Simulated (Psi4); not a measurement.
Property calculation, with input and output: CH₂O (charge −1) (part 2 of 2)

The same run, continued: CH₂O, charge −1, multiplicity 2, SMILES [CH2][O-]; OLCCD/6-31+G**, UHF (Psi4 1.11). The geometry comes from this level: GFN2-xTB.

Geometry of the input (Å):
```
C  0.0361  -0.0325  -0.1805
O  1.0074  0.6949  0.3147
H  -0.9792  0.4361  -0.2968
H  -0.0642  -1.0984  0.1627
```

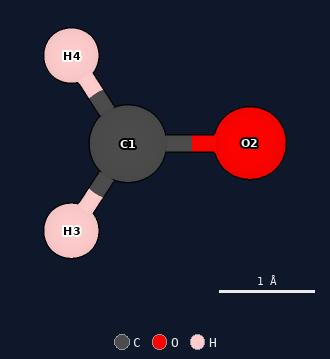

Figure 1. The structure as given in the input (ball-and-stick view, seen on its broad side; atoms are numbered from 1 in the order of the input).

**Log, continued**
```
 L = 1.  Multiply by 2.5417464519 to convert [e a0] to [Debye]
 Dipole X            :          1.5216652           -1.9438932           -0.4222279
 Dipole Y            :          1.0316967           -1.2474496           -0.2157529
 Dipole Z            :          0.4156382           -0.2953212            0.1203170
 Magnitude           :                                                    0.4891850

 L = 2.  Multiply by 1.3450342976 to convert [e a0^2] to [Debye ang]
 Quadrupole XX       :        -34.5312028           21.0203200          -13.5108828
 Quadrupole XY       :        -12.2706707           11.2618612           -1.0088094
 Quadrupole XZ       :         -8.2517805            7.8546214           -0.3971591
 Quadrupole YY       :        -26.8392842           13.9686939          -12.8705903
 Quadrupole YZ       :         -4.7687392            3.9309987           -0.8377405
 Quadrupole ZZ       :        -17.5898801            3.5648731          -14.0250070
 Traceless XX        :         -8.2110804            8.1690244           -0.0420561
 Traceless YY        :         -0.5191618            1.1173982            0.5982364
 Traceless ZZ        :          8.7302423           -9.2864225           -0.5561803

 ------------------------------------------------------------------------------------
  ==> Computing MBIS Charges <==

  Electron Count from Grid (Expected Number): 17.00000 (17.00000)
  Difference: -0.00000

  MBIS Charges: (a.u.)
   Center  Symbol  Z      Pop.       Charge
      1       C    6    6.555832   -0.555832
      2       O    8    8.613792   -0.613792
      3       H    1    0.915197    0.084803
      4       H    1    0.915178    0.084822

  MBIS Dipoles: [e a0]
   Center  Symbol  Z        X           Y           Z
      1       C    6    0.118585    0.127950    0.191141
      2       O    8   -0.126860   -0.091773   -0.053876
      3       H    1   -0.024709    0.024411   -0.004438
      4       H    1    0.008687   -0.031602    0.012338

  MBIS Quadrupoles: [e a0^2]
   Center  Symbol  Z      XX        XY        XZ        YY        YZ        ZZ
      1       C    6   -7.1327   -0.0600    0.2708   -6.9638   -0.1071   -7.7928
      2       O    8   -4.7160   -0.0199   -0.0474   -4.7212   -0.0095   -4.6439
      3       H    1   -0.5966    0.0369    0.0128   -0.5382    0.0029   -0.5702
      4       H    1   -0.5287   -0.0019    0.0228   -0.5990    0.0238   -0.5773

  MBIS Octupoles: [e a0^3]
   Center  Symbol  Z      XXX       XXY       XXZ       XYY       XYZ       XZZ       YYY       YYZ       YZZ       ZZZ
      1       C    6    0.5182   -0.6622   -0.0082   -0.1186   -0.5262    0.0721    1.2627    0.2129    0.7153    3.2499
      2       O    8   -0.6631    0.1123    0.0189   -0.1160    0.1794   -0.2454   -0.6975   -0.0343   -0.1339   -0.3458
      3       H    1    0.0756   -0.0050   -0.0130    0.0159   -0.0046    0.0274    0.0136   -0.0096    0.0058    0.0071
      4       H    1    0.0443    0.0076   -0.0168    0.0162   -0.0086    0.0156    0.0532   -0.0084    0.0253   -0.0118

  MBIS Radial Moments:
   Center  Symbol  Z      [a0^2]      [a0^3]      [a0^4]
      1       C    6   21.889339   72.356460   308.139554
      2       O    8   14.081096   28.896731   72.410367
      3       H    1    1.705042    3.378692    8.163112
      4       H    1    1.704900    3.378290    8.161830

  MBIS Valence Widths: [a0]
   Center  Symbol  Z     Width
      1       C    6    0.605144
      2       O    8    0.410432
      3       H    1    0.395050
      4       H    1    0.395038

  MBIS Valence Charges: (a.u.)
   Center  Symbol  Z     Charge
      1       C    6   -4.788693
      2       O    8   -6.961648
      3       H    1   -0.915197
      4       H    1   -0.915178

  Wiberg Bond Indices using Orthogonal Lowdin Orbitals:

  Total Bond Index:
  Irrep: 1 Size: 4 x 4

                 1                   2                   3                   4

    1     0.00000000000000     1.89921831646432     0.92996620001499     0.93062013649479
    2     1.89921831646432     0.00000000000000     0.08641027815610     0.08527207494894
    3     0.92996620001499     0.08641027815610     0.00000000000000     0.01977571284944
    4     0.93062013649479     0.08527207494894     0.01977571284944     0.00000000000000

  Alpha Contribution:
  Irrep: 1 Size: 4 x 4

                 1                   2                   3                   4

    1     0.00000000000000     0.77343115486769     0.47318511282888     0.47346821815311
    2     0.77343115486769     0.00000000000000     0.04193813716015     0.04151680639099
    3     0.47318511282888     0.04193813716015     0.00000000000000     0.00957464026151
    4     0.47346821815311     0.04151680639099     0.00957464026151     0.00000000000000

  Beta Contribution:
  Irrep: 1 Size: 4 x 4

                 1                   2                   3                   4

    1     0.00000000000000     1.12578716159663     0.45678108718611     0.45715191834168
    2     1.12578716159663     0.00000000000000     0.04447214099595     0.04375526855796
    3     0.45678108718611     0.04447214099595     0.00000000000000     0.01020107258793
    4     0.45715191834168     0.04375526855796     0.01020107258793     0.00000000000000

  Atomic Valences:

 #  #
 Irrep: 1
      1:    3.759804652974100
      2:    2.070900669569364
      3:    1.036152191020530
      4:    1.035667924293171

	total time  =          3 seconds =       0.05 minutes
  Constructing Basis Sets for DFOCC...

   => Loading Basis Set <=

    Name: (6-31+G** AUX)
    Role: JKFIT
    Keyword: DF_BASIS_SCF

   => Loading Basis Set <=

    Name: (6-31+G** AUX)
    Role: RIFIT
    Keyword: DF_BASIS_CC

  Module DFOCC Options:
  ----------------------------------------------------------------------------
  ACTIVE                        => (empty)
  BASIS_RELATIVISTIC            => (empty)
  BENCH                         => (empty)
  CC_DIIS_MAX_VECS              => (empty)
  CC_DIIS_MIN_VECS              => (empty)
  CC_LAMBDA                     => (empty)
  CC_MAXITER                    => (empty)
  CC_TYPE                       => DF              !
  CHOLESKY                      => FALSE           !
  CHOLESKY_TOLERANCE            => (empty)
  CI_TYPE                       => (empty)
  COMPUT_S2                     => (empty)
  CUBEPROP_BASIS_FUNCTIONS      => (empty)
  CUBEPROP_FILEPATH             => (empty)
  CUBEPROP_ISOCONTOUR_THRESHOLD => (empty)
  CUBEPROP_ORBITALS             => (empty)
  CUBEPROP_TASKS                => (empty)
  CUBIC_BASIS_TOLERANCE         => (empty)
  CUBIC_BLOCK_MAX_POINTS        => (empty)
  CUBIC_GRID_OVERAGE            => (empty)
  CUBIC_GRID_SPACING            => (empty)
  CUTOFF                        => (empty)
  DDX                           => (empty)
  DEBUG                         => (empty)
  DERTYPE                       => (empty)
  DF_BASIS_CC                   => (empty)
  DIE_IF_NOT_CONVERGED          => (empty)
  DKH_ORDER                     => (empty)
  DOCC                          => (empty)
  DO_DIIS                       => (empty)
  DO_LEVEL_SHIFT                => (empty)
  DO_SCS                        => FALSE           !
  DO_SOS                        => FALSE           !
  E3_SCALE                      => (empty)
  EKT_IP                        => (empty)
  EXTERNAL_POTENTIAL_SYMMETRY   => (empty)
  E_CONVERGENCE                 => 1e-06           !
  FREEZE_CORE                   => (empty)
  FREEZE_CORE_POLICY            => (empty)
  FROZEN_DOCC                   => (empty)
  FROZEN_UOCC                   => (empty)
  HESS_TYPE                     => (empty)
  INTEGRAL_CUTOFF               => (empty)
  INTEGRAL_PACKAGE              => (empty)
  LEVEL_SHIFT                   => (empty)
  LINEQ_SOLVER                  => (empty)
  LITERAL_CFOUR                 => (empty)
  LS_THC_BASIS_TOLERANCE        => (empty)
  LS_THC_DF                     => (empty)
  LS_THC_PRUNING_SCHEME         => (empty)
  LS_THC_RADIAL_POINTS          => (empty)
  LS_THC_SPHERICAL_POINTS       => (empty)
  LS_THC_S_EPSILON              => (empty)
  LS_THC_WEIGHTS_TOLERANCE      => (empty)
  MAT_NUM_COLUMN_PRINT          => (empty)
  MAX_MOGRAD_CONVERGENCE        => (empty)
  MAX_RADIAL_MOMENT             => (empty)
  MBIS_D_CONVERGENCE            => (empty)
  MBIS_MAXITER                  => (empty)
  MBIS_PRUNING_SCHEME           => (empty)
  MBIS_RADIAL_POINTS            => (empty)
  MBIS_SPHERICAL_POINTS         => (empty)
  MOLDEN_WITH_VIRTUAL           => (empty)
  MOLDEN_WRITE                  => (empty)
  MO_DIIS_NUM_VECS              => (empty)
  MO_MAXITER                    => (empty)
  MO_STEP_MAX                   => (empty)
  MP2_AMP_TYPE                  => (empty)
  MP2_OS_SCALE                  => (empty)
  MP2_SOS_SCALE                 => (empty)
  MP2_SOS_SCALE2                => (empty)
  MP2_SS_SCALE                  => (empty)
  MP2_TYPE                      => (empty)
  MP_TYPE                       => (empty)
  NAT_ORBS                      => FALSE           !
  NUM_FROZEN_DOCC               => (empty)
  NUM_FROZEN_UOCC               => (empty)
  NUM_GPUS                      => (empty)
  OCC_ORBS_PRINT                => (empty)
  OEPROP                        => (empty)
  OO_SCALE                      => (empty)
  OPT_METHOD                    => (empty)
  ORBITAL_OPTIMIZER_PACKAGE     => (empty)
  ORB_OPT                       => TRUE            !
  ORB_RESP_SOLVER               => (empty)
  ORTH_TYPE                     => (empty)
  PARENT_SYMMETRY               => (empty)
  PCG_BETA_TYPE                 => (empty)
  PCG_CONVERGENCE               => (empty)
  PCG_MAXITER                   => (empty)
  PCM                           => (empty)
  PE                            => (empty)
  PPL_TYPE                      => (empty)
  PRINT                         => (empty)
  PRINT_NOONS                   => (empty)
  PROPERTIES                    => (empty)
  PROPERTIES_ORIGIN             => (empty)
  PUREAM                        => (empty)
  QCHF                          => (empty)
  QC_MODULE                     => (empty)
  RAS1                          => (empty)
  RAS2                          => (empty)
  RAS3                          => (empty)
  RAS4                          => (empty)
  READ_SCF_3INDEX               => (empty)
  REGULARIZATION                => (empty)
  REG_PARAM                     => (empty)
  RELATIVISTIC                  => (empty)
  REMP_A                        => (empty)
  RESTRICTED_DOCC               => (empty)
  RESTRICTED_UOCC               => (empty)
  RMS_MOGRAD_CONVERGENCE        => (empty)
  R_CONVERGENCE                 => (empty)
  SCF_TYPE                      => DISK_DF         !
  SCREENING                     => (empty)
  SCS_TYPE                      => (empty)
  SOCC                          => (empty)
  SOS_TYPE                      => (empty)
  TRIPLES_IABC_TYPE             => (empty)
  WFN                           => (empty)
  WFN_TYPE                      => DF-OLCCD        !
  WRITER_FILE_LABEL             => (empty)
  ZORA_BASIS_TOLERANCE          => (empty)
  ZORA_NR_DEBUG                 => (empty)
  ZORA_PRUNING_SCHEME           => (empty)
  ZORA_RADIAL_POINTS            => (empty)
  ZORA_SPHERICAL_POINTS         => (empty)

	Warning: cc_lambda option is changed to TRUE
	For this residual convergence, default PCG convergence is:     1.00e-07
	For this energy convergence, default RMS orbital gradient is:     3.16e-07
	For this energy convergence, default MAX orbital gradient is:     2.00e-06

 ==============================================================================
 ==============================================================================
 ==============================================================================

                     DF-OLCCD (DF-OO-LCCD)

 ==============================================================================
 ==============================================================================
 ==============================================================================

	MO Hessian type is changed to 'APPROX_DIAG'
	MO spaces...

	 FC   AOCC   BOCC  AVIR   BVIR   FV
	------------------------------------------
	  0     9     8    39     40     0
	Reading DF integrals from disk ...
	Number of basis functions in the DF-HF basis: 252
	Number of basis functions in the DF-CC basis: 172

	Total memory requirement for DF+CC int:      6.32 MB

	Computing DF-MP2 energy using SCF MOs (Canonical DF-MP2)...
	=======================================================================
	Nuclear Repulsion Energy (a.u.)    :    29.35771713265117
	DF-HF Energy (a.u.)                :  -113.81568598185052
	REF Energy (a.u.)                  :  -113.81568598185052
	Alpha-Alpha Contribution (a.u.)    :    -0.04567431207605
	Alpha-Beta Contribution (a.u.)     :    -0.24987982570961
	Beta-Beta Contribution (a.u.)      :    -0.04258146443977
	Scaled_SS Correlation Energy (a.u.):    -0.02941859217194
	Scaled_OS Correlation Energy (a.u.):    -0.29985579085153
	DF-SCS-MP2 Total Energy (a.u.)     :  -114.14496036487400
	DF-SOS-MP2 Total Energy (a.u.)     :  -114.14052975527302
	DF-SCS(N)-MP2 Total Energy (a.u.)  :  -113.97101614851834
	DF-MP2 Correlation Energy (a.u.)   :    -0.33813560222542
	DF-MP2 Total Energy (a.u.)         :  -114.15382158407594
	=======================================================================

	Number of alpha independent-pairs:351
	Number of beta independent-pairs :320

 ==============================================================================
 ================ Performing DF-OLCCD iterations... ===========================
 ==============================================================================
	            Minimizing DF-LCCD-L Functional
	            ------------------------------
 Iter       E_total           DE           RMS MO Grad      MAX MO Grad      RMS T2
 ----    ---------------    ----------     -----------      -----------     ----------
	successfully fired up coupled DIIS...
   1     -114.1723205624     -1.85e-02       2.57e-03         2.05e-02        1.36e-04
   2     -114.1740320522     -1.71e-03       1.71e-03         1.25e-02        6.04e-05
   3     -114.1745569557     -5.25e-04       1.05e-03         7.44e-03        3.75e-05
   4     -114.1748757108     -3.19e-04       3.28e-04         4.59e-03        1.83e-05
   5     -114.1750128628     -1.37e-04       2.36e-04         2.80e-03        9.64e-06
   6     -114.1750737104     -6.08e-05       1.23e-04         1.62e-03        4.19e-06
   7     -114.1750884355     -1.47e-05       8.10e-05         9.04e-04        2.20e-06
   8     -114.1750943543     -5.92e-06       3.75e-05         4.02e-04        1.12e-06
   9     -114.1750956485     -1.29e-06       1.46e-05         1.80e-04        5.40e-07
  10     -114.1750958251     -1.77e-07       5.87e-06         5.26e-05        2.66e-07
  11     -114.1750958481     -2.30e-08       2.98e-06         2.41e-05        1.41e-07
  12     -114.1750958530     -4.89e-09       1.49e-06         1.02e-05        7.72e-08
  13     -114.1750958547     -1.71e-09       6.38e-07         6.96e-06        4.47e-08
  14     -114.1750958554     -6.78e-10       3.35e-07         4.21e-06        2.07e-08
  15     -114.1750958556     -1.57e-10       2.30e-07         2.73e-06        1.22e-08
  16     -114.1750958556     -8.15e-11       9.67e-08         1.27e-06        5.93e-09

 ==============================================================================
 ======================== DF-OLCCD ITERATIONS ARE CONVERGED ===================
 ==============================================================================

	Computing DF-LCCD energy using optimized MOs...
	=======================================================================
	Nuclear Repulsion Energy (a.u.)    :    29.35771713265117
	SCF Energy (a.u.)                  :  -113.81568598185052
	REF Energy (a.u.)                  :  -113.81089011075093
	Alpha-Alpha Contribution (a.u.)    :    -0.04090298882435
	Alpha-Beta Contribution (a.u.)     :    -0.28585287719658
	Beta-Beta Contribution (a.u.)      :    -0.03744990843512
	DF-LCCD Correlation Energy (a.u.)  :    -0.36420577445604
	DF-LCCD Total Energy (a.u.)        :  -114.17509585563594
	=======================================================================

	=======================================================================
	================ DF-OLCCD FINAL RESULTS ===============================
	=======================================================================
	Nuclear Repulsion Energy (a.u.)    :    29.35771713265117
	DF-HF Energy (a.u.)                :  -113.81568598185052
	REF Energy (a.u.)                  :  -113.81089011075093
	DF-OLCCD Correlation Energy (a.u.) :    -0.35940987378542
	Edfolccd - Eref (a.u.)             :    -0.36420574488501
	DF-OLCCD Total Energy (a.u.)       :  -114.17509585563594
	=======================================================================

	total time  =         24 seconds =       0.40 minutes

    Psi4 run time: 0:00:28.19
```

**File result.json**
```
{
 "driver": "energy",
 "model": {
  "method": "olccd",
  "basis": "6-31+G**"
 },
 "success": true,
 "return_result": -114.17509585563594,
 "properties": {
  "calcinfo_nbasis": 48,
  "calcinfo_nmo": 48,
  "calcinfo_nalpha": 9,
  "calcinfo_nbeta": 8,
  "calcinfo_natom": 4,
  "nuclear_repulsion_energy": 29.35771713265117,
  "return_energy": -114.17509585563594,
  "scf_one_electron_energy": -218.4525696173034,
  "scf_two_electron_energy": 75.2791665028017,
  "scf_dipole_moment": [-0.42222794957308807, -0.2157529047926945, 0.12031704194212683],
  "scf_total_energy": -113.81568598185052,
  "scf_iterations": 17,
  "mp2_same_spin_correlation_energy": -0.08825577651581323,
  "mp2_opposite_spin_correlation_energy": -0.2498798257096113,
  "mp2_singles_energy": 0.0,
  "mp2_doubles_energy": -0.3381356022254245,
  "mp2_correlation_energy": -0.33813560222542094,
  "mp2_total_energy": -114.15382158407594
 }
}
```

**Results in brief**

```json
{"quantity": "outcome", "value": "converged"}
{"quantity": "total energy", "value": "−114.175096 hartree"}
{"quantity": "SCF energy", "value": "−113.815686 hartree"}
{"quantity": "MP2 energy", "value": "−114.153822 hartree"}
{"quantity": "correlation energy", "value": "−0.359410 hartree"}
{"quantity": "basis functions", "value": "48"}
{"quantity": "⟨S²⟩", "value": "0.770"}
{"quantity": "wall time", "value": "30 s"}
{"quantity": "peak memory", "value": "0.2 GiB"}
```

Settings noted for this run: basis_guess set to STO-3G.

Hardware: one thread of AMD EPYC 7R43 (Zen 3). The host was shared with other jobs.
